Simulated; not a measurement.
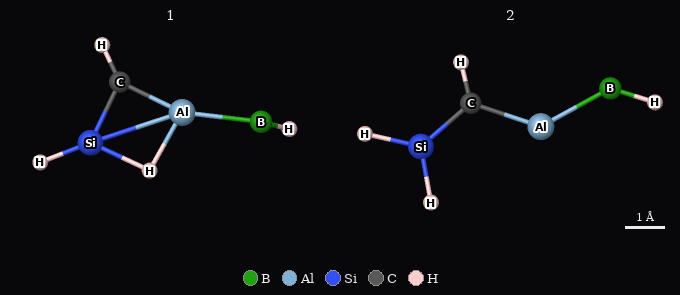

Two geometries of CH4AlBSi, drawn at one scale. One is the start of a relaxation, the other its converged end. A ball-and-stick model, seen face on.

All numbers below come from an electronic-structure code, RKS PBE-D4/def2-SVP. Set-up: force threshold 0.03 eV/Å; at most 250 steps.

**Which one is relaxed?**

Structure 2 is the relaxed one. After 19 accepted moves (20 points after the start) the energy has fallen by 127.7 kJ/mol. Largest force component: 2.3 eV/Å at the start, 0.01 eV/Å at the end. The line search rejected the trial step at point 12 of the run, counted from 0. An H atom moves most after the best rigid fit: 1.75 Å. By element the largest moves are H 1.75 Å, B 1.05 Å, Al 0.63 Å, C 0.63 Å, Si 0.27 Å. Among the contacts that change: Al–H 1.742 → 3.499 Å, Al–Si 2.533 → 3.180 Å, H–Si 1.732 → 1.499 Å, Al–C 1.840 → 1.937 Å. Bonds break, among them: Al–H (1.74 → 3.50 Å). Among the angles between lasting bonds that change: C–Si–H 89.9° → 121.1°, Al–C–Si 89.2° → 120.1°, B–Al–C 160.9° → 132.5°. Among other motions, groups turn about Al–B by about 90°. The run took 35 s on 2 threads of Arm Neoverse V1 (shared host).
